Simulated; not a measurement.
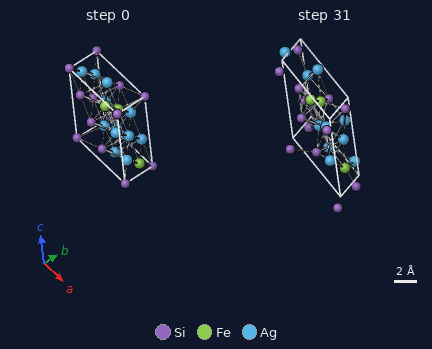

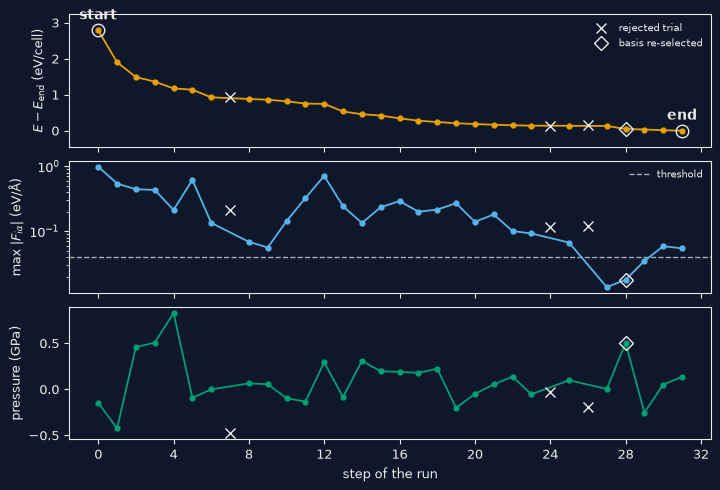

First and last geometry of a relaxation of solid Fe3Si6Ag11 (a generated structure, set up in P1) (coarse preliminary run), with the history of the run. A ball-and-stick model of the cell of the calculation, seen slightly off an axis.

Case: elements placed on the fcc lattice at random.

Computed with an electronic-structure code, DFT PBE, scalar-relativistic, plane waves, PAW. (plane-wave cutoff 420 eV; k-point mesh 2 × 2 × 2; occupations gaussian; smearing width 0.1 eV; mesh shifted by (0.5, 0.5, 0.5); collinear spin; cell and atoms relaxed; force threshold 0.04 eV/Å; at most 50 steps)

> Did the run converge, and what did it change?

The run was cut off at its time limit before the relaxation converged, so the last structure is only a point on the way. The largest moves relative to the cell, 1.83 Å, are those of Si and Ag atoms. By element the largest moves are Ag 1.83 Å, Si 1.82 Å, Fe 0.99 Å. The drawn cell changes as follows: a 7.507 → 8.627 Å (+14.9 %), b 7.507 → 7.709 Å (+2.7 %), c 7.507 → 8.130 Å (+8.3 %), α 106.6° → 101.1°, β 106.6° → 113.3°, γ 115.4° → 125.9°; the volume changes by +2.4 %. Near-neighbour distances that change, for instance: Ag–Ag 2.849 → 5.623 Å, Ag–Si 2.812 → 5.561 Å, Ag–Si 4.917 → 2.526 Å, Ag–Si 2.833 → 5.036 Å. New bonds form, among them: Ag–Ag (4.01 → 2.76 Å), Ag–Ag (4.08 → 2.86 Å), Ag–Ag (4.92 → 2.88 Å), Ag–Si (4.02 → 2.53 Å). Bonds break, among them: Ag–Ag (2.80 → 3.67 Å), Ag–Ag (2.82 → 3.99 Å), Ag–Ag (2.82 → 4.66 Å), Ag–Ag (2.85 → 4.00 Å). Bond angles that change, for instance: Fe–Si–Ag 60.0° → 130.6°, Ag–Ag–Ag 179.8° → 109.8°, Fe–Si–Ag 58.7° → 122.3°. The space group stays P1 (No. 1). After 27 accepted moves (31 points after the start) the energy has fallen by 2.789 eV per cell of the calculation. The largest force component goes from 0.99 to 0.055 eV/Å. The pressure goes from −0.15 to 0.14 GPa. The line search rejected the trial steps at points 7, 24, 26 of the run. At 1 point the geometry stayed and the basis and grid were re-selected for the new cell (energy shift of 83.8 meV per cell of the calculation at most each time).

```json
{"step": "0", "E − E(0), meV/atom": "0.00", "largest force component, eV/Å": "0.9898", "pressure, GPa": "-0.15", "volume, Å³/atom": "16.150", "note": ""}
{"step": "1", "E − E(0), meV/atom": "-44.21", "largest force component, eV/Å": "0.5444", "pressure, GPa": "-0.42", "volume, Å³/atom": "16.101", "note": ""}
{"step": "2", "E − E(0), meV/atom": "-64.84", "largest force component, eV/Å": "0.4445", "pressure, GPa": "0.46", "volume, Å³/atom": "16.033", "note": ""}
{"step": "3", "E − E(0), meV/atom": "-71.19", "largest force component, eV/Å": "0.4349", "pressure, GPa": "0.51", "volume, Å³/atom": "16.168", "note": ""}
{"step": "4", "E − E(0), meV/atom": "-80.61", "largest force component, eV/Å": "0.2139", "pressure, GPa": "0.83", "volume, Å³/atom": "16.083", "note": ""}
{"step": "5", "E − E(0), meV/atom": "-82.39", "largest force component, eV/Å": "0.6183", "pressure, GPa": "-0.09", "volume, Å³/atom": "16.226", "note": ""}
{"step": "6", "E − E(0), meV/atom": "-93.06", "largest force component, eV/Å": "0.1350", "pressure, GPa": "0.00", "volume, Å³/atom": "16.234", "note": ""}
{"step": "7", "E − E(0), meV/atom": "-92.21", "largest force component, eV/Å": "0.2155", "pressure, GPa": "-0.48", "volume, Å³/atom": "16.414", "note": "rejected"}
{"step": "8", "E − E(0), meV/atom": "-95.27", "largest force component, eV/Å": "0.0689", "pressure, GPa": "0.06", "volume, Å³/atom": "16.269", "note": ""}
{"step": "9", "E − E(0), meV/atom": "-96.35", "largest force component, eV/Å": "0.0563", "pressure, GPa": "0.06", "volume, Å³/atom": "16.298", "note": ""}
{"step": "10", "E − E(0), meV/atom": "-98.46", "largest force component, eV/Å": "0.1435", "pressure, GPa": "-0.10", "volume, Å³/atom": "16.352", "note": ""}
{"step": "11", "E − E(0), meV/atom": "-101.73", "largest force component, eV/Å": "0.3253", "pressure, GPa": "-0.13", "volume, Å³/atom": "16.354", "note": ""}
{"step": "12", "E − E(0), meV/atom": "-102.09", "largest force component, eV/Å": "0.7147", "pressure, GPa": "0.29", "volume, Å³/atom": "16.297", "note": ""}
{"step": "13", "E − E(0), meV/atom": "-112.69", "largest force component, eV/Å": "0.2429", "pressure, GPa": "-0.08", "volume, Å³/atom": "16.313", "note": ""}
{"step": "14", "E − E(0), meV/atom": "-116.51", "largest force component, eV/Å": "0.1345", "pressure, GPa": "0.31", "volume, Å³/atom": "16.254", "note": ""}
{"step": "16", "E − E(0), meV/atom": "-122.22", "largest force component, eV/Å": "0.2923", "pressure, GPa": "0.19", "volume, Å³/atom": "16.324", "note": ""}
{"step": "17", "E − E(0), meV/atom": "-125.48", "largest force component, eV/Å": "0.2005", "pressure, GPa": "0.18", "volume, Å³/atom": "16.335", "note": ""}
{"step": "18", "E − E(0), meV/atom": "-127.30", "largest force component, eV/Å": "0.2160", "pressure, GPa": "0.22", "volume, Å³/atom": "16.324", "note": ""}
{"step": "19", "E − E(0), meV/atom": "-129.02", "largest force component, eV/Å": "0.2708", "pressure, GPa": "-0.20", "volume, Å³/atom": "16.337", "note": ""}
{"step": "20", "E − E(0), meV/atom": "-130.07", "largest force component, eV/Å": "0.1401", "pressure, GPa": "-0.05", "volume, Å³/atom": "16.323", "note": ""}
{"step": "21", "E − E(0), meV/atom": "-131.10", "largest force component, eV/Å": "0.1818", "pressure, GPa": "0.05", "volume, Å³/atom": "16.336", "note": ""}
{"step": "22", "E − E(0), meV/atom": "-131.79", "largest force component, eV/Å": "0.1011", "pressure, GPa": "0.14", "volume, Å³/atom": "16.332", "note": ""}
{"step": "23", "E − E(0), meV/atom": "-132.42", "largest force component, eV/Å": "0.0926", "pressure, GPa": "-0.05", "volume, Å³/atom": "16.391", "note": ""}
{"step": "24", "E − E(0), meV/atom": "-132.16", "largest force component, eV/Å": "0.1161", "pressure, GPa": "-0.03", "volume, Å³/atom": "16.429", "note": "rejected"}
{"step": "25", "E − E(0), meV/atom": "-132.57", "largest force component, eV/Å": "0.0672", "pressure, GPa": "0.10", "volume, Å³/atom": "16.387", "note": ""}
{"step": "27", "E − E(0), meV/atom": "-132.72", "largest force component, eV/Å": "0.0138", "pressure, GPa": "0.00", "volume, Å³/atom": "16.400", "note": ""}
{"step": "28", "E − E(0), meV/atom": "-136.91", "largest force component, eV/Å": "0.0179", "pressure, GPa": "0.50", "volume, Å³/atom": "16.400", "note": "same geometry, new basis"}
{"step": "29", "E − E(0), meV/atom": "-137.76", "largest force component, eV/Å": "0.0350", "pressure, GPa": "-0.25", "volume, Å³/atom": "16.541", "note": ""}
{"step": "30", "E − E(0), meV/atom": "-138.69", "largest force component, eV/Å": "0.0590", "pressure, GPa": "0.05", "volume, Å³/atom": "16.519", "note": ""}
{"step": "31", "E − E(0), meV/atom": "-139.43", "largest force component, eV/Å": "0.0546", "pressure, GPa": "0.14", "volume, Å³/atom": "16.538", "note": ""}
```

The PBE cell relaxation behind this (20 atoms in its input) was stopped at its time limit after 12 min of wall time on 4 threads of Intel Xeon Platinum 8259CL (Skylake/Cascade Lake), with a peak memory of 1.6 GiB. Command: `dft run input.yaml --threads 4 --pin off --max-ram 9216MiB --backend cpu --events-out ev --progress --plain --runs-dir out`. The host was shared with other jobs. The program was a development build.
